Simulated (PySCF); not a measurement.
# C₅H₆N, charge +1, SMILES `C=C(C)c1[cH+]n1`: electronic structure

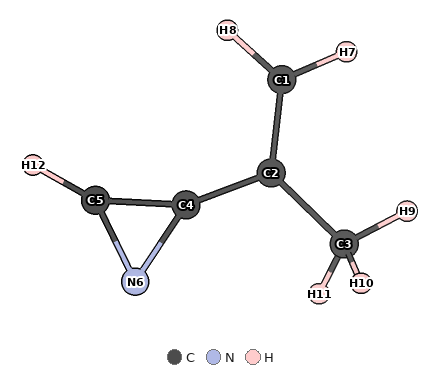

The molecule, with its atoms numbered as below. No frequency check shows the geometry to be a minimum.

Geometry (Å), atoms numbered from 1:

```
C1       1.3208    1.3721    0.0001
C2       0.7656    0.1301    0.0001
C3       1.5394   -1.1460   -0.0000
C4      -0.6271    0.0362    0.0002
C5      -1.9427    0.4679   -0.0004
N6      -1.7041   -0.8148    0.0004
H7       2.3938    1.4929    0.0005
H8       0.7282    2.2741   -0.0003
H9       2.6065   -0.9491   -0.0008
H10      1.2900   -1.7424    0.8754
H11      1.2889   -1.7424   -0.8771
H12     -2.7143    1.2081   -0.0011
```

## 1. Bonding charge

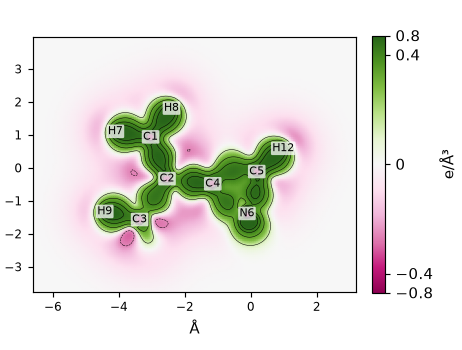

Deformation density (molecule less spherical, spin-averaged free atoms) in a plane through 10 of the atoms; colour scale in e/Å³, logarithmic beyond ±0.1; green: gain, pink: loss.

Level of theory: CAM-B3LYP/def2-TZVP (PySCF), at a geometry from GFN2-xTB.

**How much density has each bond in this plane gained at its critical point, relative to the free atoms?**

The five largest and four smallest: C5–H12: +0.86 e/Å³ at the bond critical point (bond length 1.07 Å, Mayer order 0.9). C1–H7: +0.85 e/Å³ at the bond critical point (bond length 1.08 Å, Mayer order 0.9). C1–H8: +0.84 e/Å³ at the bond critical point (bond length 1.08 Å, Mayer order 1.0). C1–C2: +0.77 e/Å³ at the bond critical point (bond length 1.36 Å, Mayer order 1.6). C3–H9: +0.76 e/Å³ at the bond critical point (bond length 1.08 Å, Mayer order 1.0). C2–C4: +0.60 e/Å³ at the bond critical point (bond length 1.40 Å, Mayer order 1.1). C4–C5: +0.53 e/Å³ at the bond critical point (bond length 1.39 Å, Mayer order 1.3). C2–C3: +0.51 e/Å³ at the bond critical point (bond length 1.49 Å, Mayer order 1.0). C4–N6: +0.49 e/Å³ at the bond critical point (bond length 1.37 Å, Mayer order 1.2). In all, 2.8 electrons gather in the regions of gain relative to the promolecule of neutral atoms (the regions of loss give up this much and the cation's charge besides).

**Where do the Hirshfeld charges lie?**

The highest Hirshfeld charge is on C5 (+0.20 e), the lowest on C3 (−0.10 e).

## 2. Bond critical points

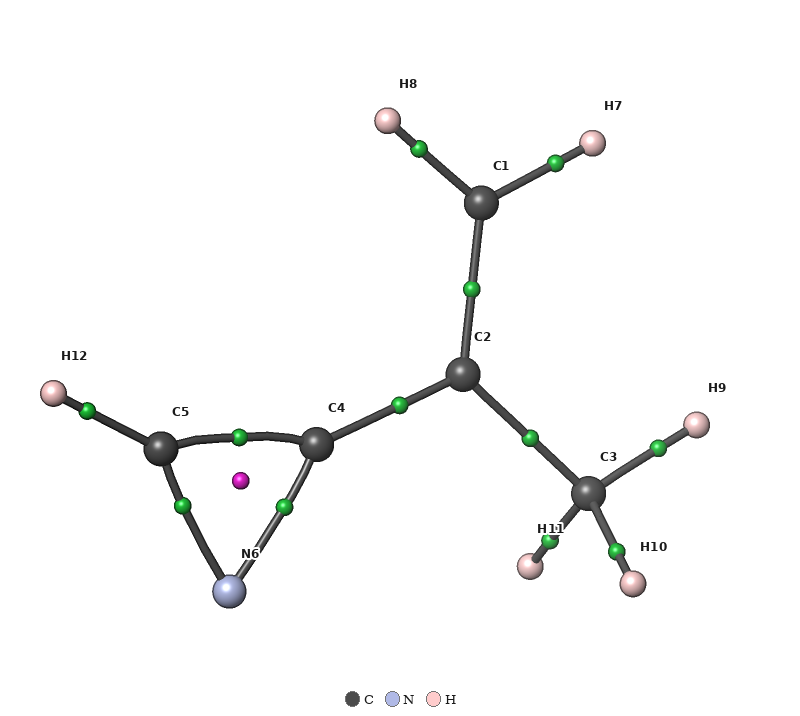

Molecular graph of the electron density (QTAIM): bond paths, bond critical points (green), ring points (magenta, if any); weak paths are dashed.

**How many critical points of each kind are there, and does the count close?**

12 nuclei, 12 bond, 1 ring and 0 cage critical points: 12 − 12 + 1 − 0 = 1, as the Poincaré–Hopf relation requires.

**Tabulate density, Laplacian, ellipticity and energy density at the bond critical points (atomic units).**

```
            bond  length (Å)  ρ (a.u.)  ∇²ρ (a.u.)     ε  H (a.u.)
           C5–N6       1.305     0.377       −1.16  0.09    −0.600
           C1–C2       1.360     0.340       −1.04  0.26    −0.384
           C4–N6       1.373     0.328       −0.81  0.30    −0.417
           C2–C4       1.396     0.309       −0.96  0.12    −0.360
           C4–C5       1.385     0.303       −0.67  0.33    −0.324
          C5–H12       1.069     0.298       −1.21  0.01    −0.326
           C1–H7       1.080     0.295       −1.12  0.01    −0.308
           C1–H8       1.079     0.294       −1.11  0.01    −0.307
           C3–H9       1.085     0.284       −1.00  0.01    −0.289
C3–H10 (2 alike)       1.088     0.281       −0.98  0.01    −0.284
           C2–C3       1.492     0.262       −0.70  0.03    −0.244
```

**What kind of interaction is C5–H12?**

Shared-shell (covalent): ρ = 0.298, ∇²ρ = −1.21, H = −0.326 a.u.

## 3. Electrostatic potential

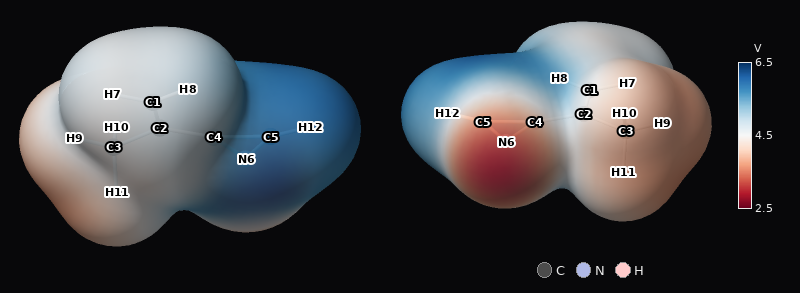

Electrostatic potential on the surface of electron density 0.001 a.u. (back view left, front view right).

**Where are the extremes of the potential on the surface?**

Highest: 6.07 V, 1.2 Å from H12. Further maxima include 4.88 V, 1.4 Å from H7. Lowest: 2.96 V, 1.8 Å from N6. Further minima include 3.66 V, 1.5 Å from H11. The surface is sampled at points, so like sites can differ by a few per cent and only the strongest of them is named.

The PySCF run shown took 43 s on 1 thread of Arm Neoverse V1, with other jobs on the host.
